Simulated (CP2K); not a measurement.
# Formylketene: O 1s absorption

The O K edge of one free molecule of formylketene (C₃H₂O₂), computed by linear-response time-dependent DFT in CP2K (PBE with 45 % exact exchange, aug-cc-pVDZ basis) at a relaxed geometry; the core level is corrected by the GW2X method. Each line is drawn as a Gaussian of 0.5 eV full width. Dashed lines mark the ionisation thresholds.

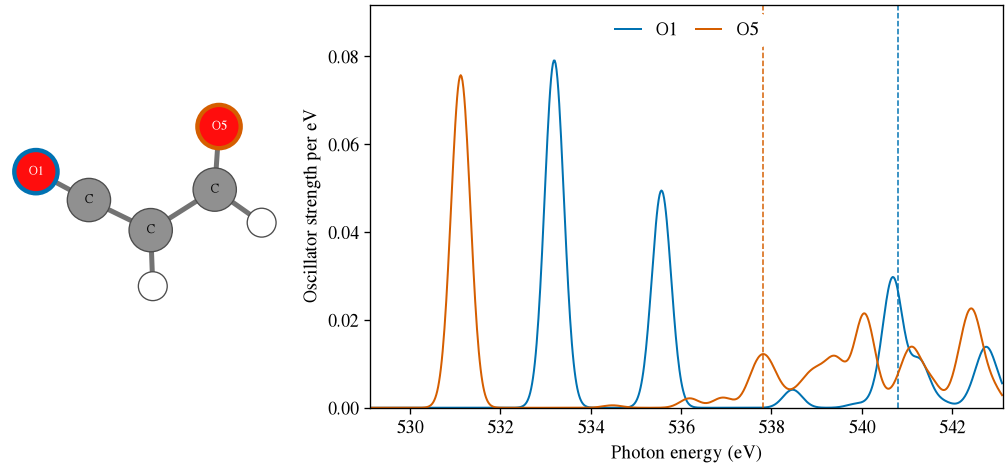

The first maxima lie at 531.1 eV for O5 (bonded to C at 1.226 Å) and 533.2 eV for O1 (bonded to C at 1.166 Å). The level of O1 is the deepest: its ionisation energy, 540.8 eV, exceeds that of O5 by 3.0 eV. Vibrations and relativity are left out; lines and thresholds can be off by up to about 3 eV. Past the threshold the finite basis replaces the continuum by separate lines, which shouldn't be read one by one.

Run time: 16 s on 2 threads of Arm Neoverse V1, shared host (CP2K, core-level spectrum, PBEh(45%), all-electron, C3H2O2, 7 atoms, basis aug-cc-pVDZ).
